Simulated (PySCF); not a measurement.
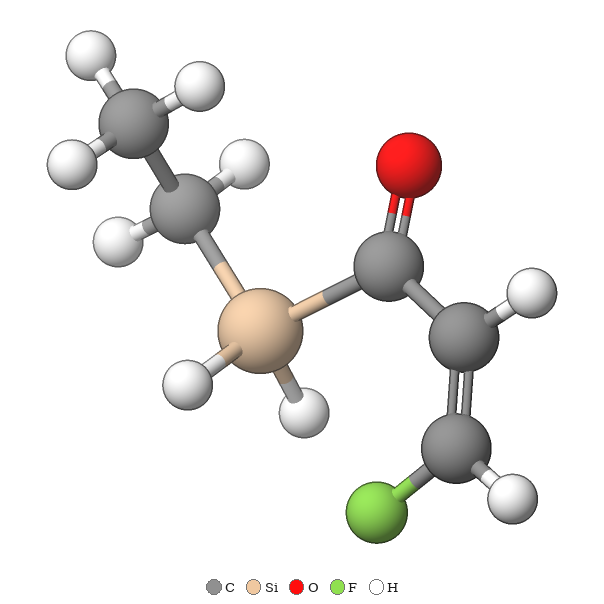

Computed geometry: GFN2-xTB optimisation. No frequency run is at hand to confirm it as a minimum. Properties computed with PBE0/def2-SVPD, gas phase (PySCF 2.14.0). Excitations: vertical, linear response.

**What is the lowest vertical singlet excitation?**

3.00 eV.

**What is the mean static polarisability?**

91.6 bohr³.

**Give the HOMO–LUMO gap at this level.**

4.94 eV.

**What is the brightest of the 8 lowest singlets?**

5.84 eV.

The geometry is semi-empirical. Around Si such bond lengths and angles can be off by a tenth of an ångström or more and by several degrees, and values that hang on the shape move with them.

The TDDFT PBE0/def2-SVPD run behind this (17 atoms in its input) needed 2 min of wall time on one thread of Intel Xeon at 2.5 GHz, with a peak memory of 0.97 GiB. The host was shared with other jobs, which can slow a run.
